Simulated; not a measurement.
# Amorphous Li₃PS₄ before and after relaxation

Amorphous Li₃PS₄ at 1.93 g/cm³. 112 atoms were held at 1500 K for 1 ps with the machine-learned potential MACE-MP-0b2 and cooled to 300 K within 6.6 ps, which gives the atoms little time to settle. After that cell and atoms were relaxed with RPBE, which took the density from 1.93 to 1.57 g/cm³. The plots compare the cell that the potential left with the relaxed one, as smoothed shares.

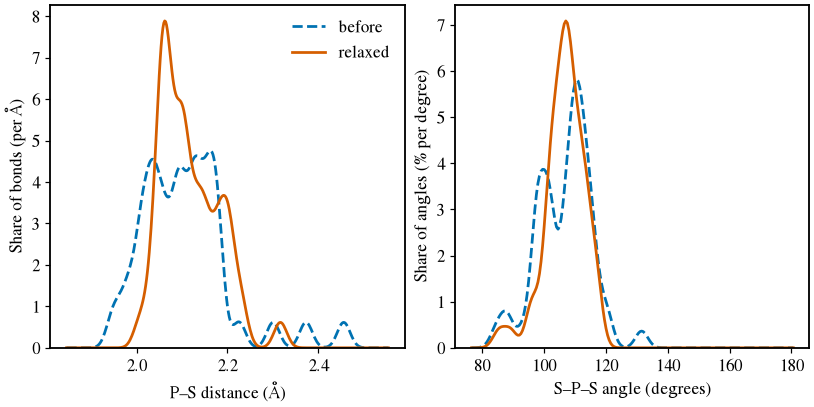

The mean P–S bond goes from 2.107 to 2.117 Å, and its spread from 0.098 to 0.064 Å. The S–P–S angles average 106.7° before and 106.7° after, with standard deviations of 8.7° and 6.3°. The relaxation frees 92 meV per atom; the start was a snapshot at 300 K, so about 39 meV of it is heat, and part of the first spread is thermal motion. No P atom changes its number of S neighbours.

Values given without a source come from calculations.

Wall times of the underlying runs (RPBE, Li3PS4, 112 atoms, k-mesh 1×1×1, cutoff 420 eV), all on 4 threads of Arm Neoverse V1, shared host:

| run | wall time |
| --- | --- |
| SCF | 23 s |
| cell relaxation | 11 min |
